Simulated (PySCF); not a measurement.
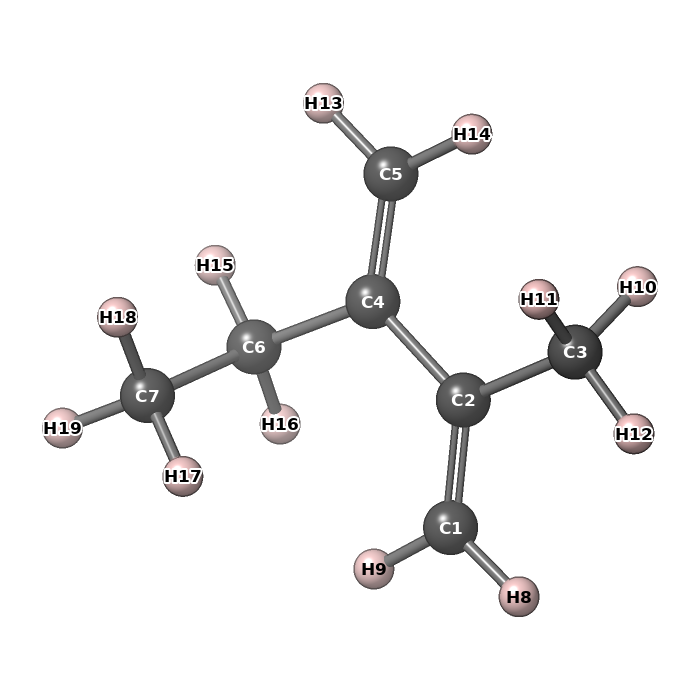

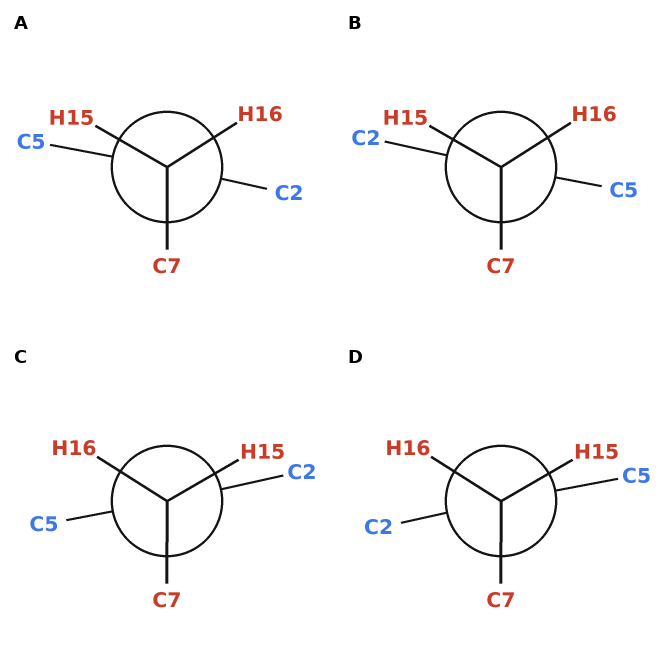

Depth is shown by fading: the farther an atom, the more it takes the colour of the background. Bonds that would overlap in a projection are set slightly apart. Geometry: an end point of a reaction path computed with GFN2-xTB.

### Which Newman projection shows the view along C6–C4, with C6 in front?

D. The torsion angle C7–C6–C4–C2 is 78°, synclinal (gauche).

Timing: the PBE0/pcSseg-1 NMR shielding run behind this (19 atoms in its input) took 18 s of wall time on one thread of Arm Neoverse V2, with a peak memory of 0.85 GiB. The host was shared, so the time is rough.
